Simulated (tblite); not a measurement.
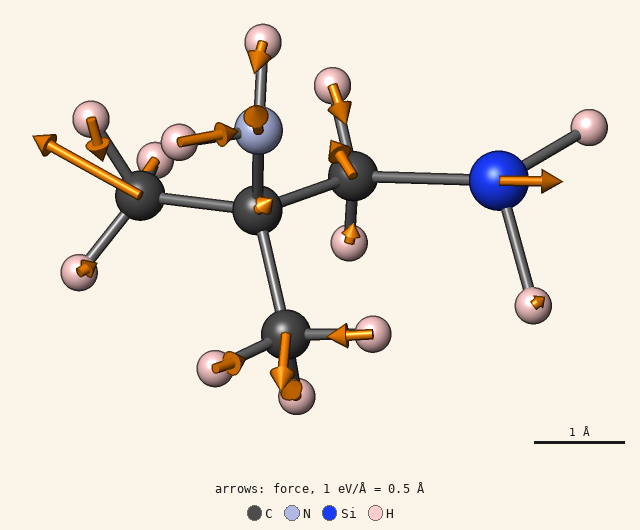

Starting geometry of C$_{4}$H$_{12}$NSi (multiplicity 2) with the computed forces as orange arrows. A ball-and-stick model, seen at a tilt.

These are results of GFN2-xTB geometry optimisation, gas phase (tblite), not measurements. 

Q: Is this structure relaxed? If not, where do the atoms go?

A: It isn't relaxed: the largest force vector, on a C atom, is 3.01 eV/Å. The final displacements have little in common with the starting forces (cosine between the two patterns 0.25). Over 128 geometry steps the energy falls by 17.7 kcal/mol. The atom that moves furthest after the best rigid fit is an H atom (1.01 Å). Largest moves by element: H 1.01 Å, C 0.24 Å, N 0.22 Å, Si 0.20 Å. Some distances before and after: C–C 1.482 → 1.537 Å, C–Si 1.846 → 1.898 Å, C–H 1.137 → 1.090 Å, H–N 1.057 → 1.015 Å. Bond angles that change, for instance: C–C–H 117.1° → 110.7°, C–C–C 115.6° → 109.4°, H–C–H 102.6° → 108.3°. Among other motions, groups turn about C–C by about 55°. Cost: 0.81 s on 1 thread of Arm Neoverse V1, on a shared host.
